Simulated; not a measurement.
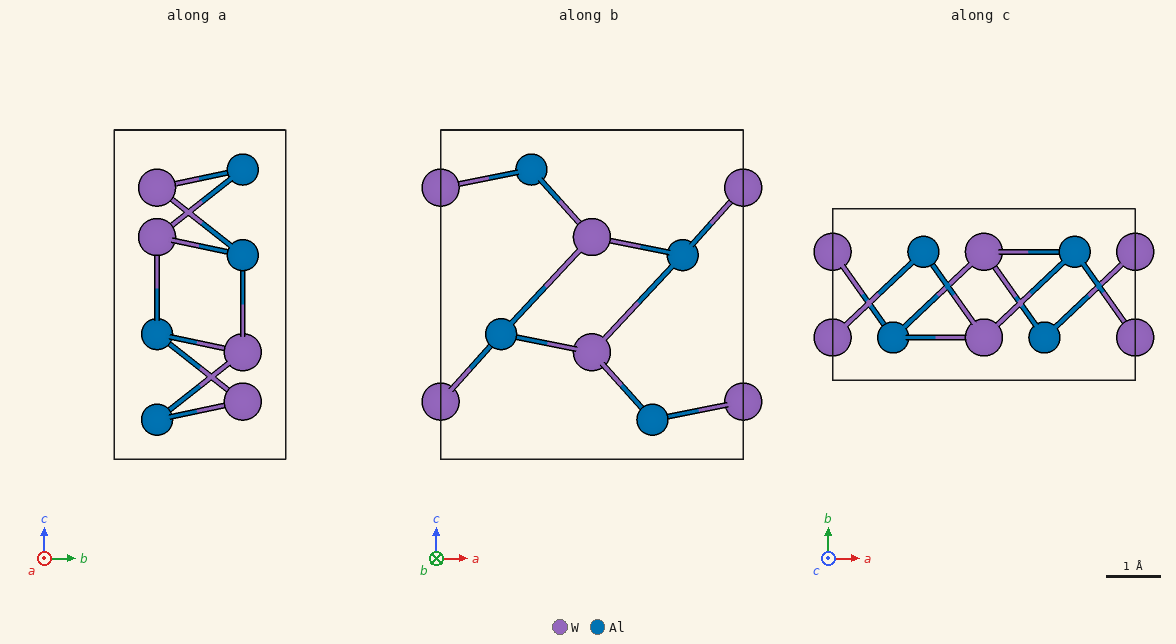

This ball-and-stick model is shown along the a axis, along the b axis and along the c axis. The frame is the conventional unit cell; atoms at its boundary are shown with their periodic copies.

Lattice parameters: a = 5.6095 Å, b = 3.1771 Å, c = 6.1021 Å, α = 90.000°, β = 90.000°, γ = 90.000°.

Write the structure as a CIF in P1 with every atom of the cell, with free fractional coordinates to two decimals.

```cif
data_structure
_symmetry_space_group_name_H-M 'P 1'
_symmetry_Int_Tables_number 1
_cell_length_a 5.6095
_cell_length_b 3.1771
_cell_length_c 6.1021
_cell_angle_alpha 90.000
_cell_angle_beta 90.000
_cell_angle_gamma 90.000
_cell_volume 108.75
loop_
_atom_site_label
_atom_site_type_symbol
_atom_site_fract_x
_atom_site_fract_y
_atom_site_fract_z
_atom_site_occupancy
W1 W 0.00 0.75 0.17 1
W2 W 0.00 0.25 0.82 1
W3 W 0.50 0.25 0.68 1
W4 W 0.50 0.75 0.33 1
Al1 Al 0.80 0.75 0.62 1
Al2 Al 0.20 0.25 0.38 1
Al3 Al 0.70 0.25 0.12 1
Al4 Al 0.30 0.75 0.88 1
```

Provenance: a generated cell, made by putting these elements into a known structure type (the compound may or may not exist in this form); not relaxed. It was the input of a calculation with the program.

At this level of theory the cell isn't at rest (compressed, at 66 GPa and force components up to 3.5 eV/Å), so its distances can differ from those at equilibrium, the more so the softer the solid.

The run behind this (8 atoms in its input) took 4.9 min of wall time on one thread (processor not recorded). The program was a development build.
